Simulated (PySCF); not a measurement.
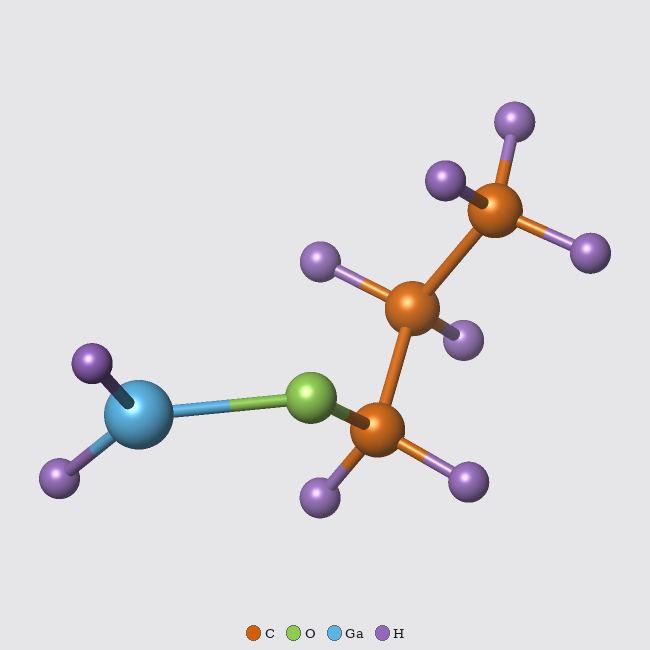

Simulated data, not a measurement (program: PySCF).

Ball-and-stick drawing of a structure. Every bond is drawn as one stick, whatever its order.

Q: Which formula does it have?

A: C3H9GaO, 14 atoms: 3 carbon, 9 hydrogen, 1 gallium and 1 oxygen.

Q: How many bonds of each kind are drawn?

A: 7 C–H, 2 C–C, 2 Ga–H, 1 C–O, 1 Ga–O.

Q: Give the symmetry (Schoenflies symbol).

A: C1.

Q: What is its SMILES?

A: CCC[O][GaH2]

The PBE0-D3(BJ)/def2-SVP geometry optimisation behind this (14 atoms in its input) took 1.9 min (wall time) on one thread of Intel Xeon 6975P-C, with a peak memory of 0.52 GiB. The host was shared with other jobs, which can slow a run.
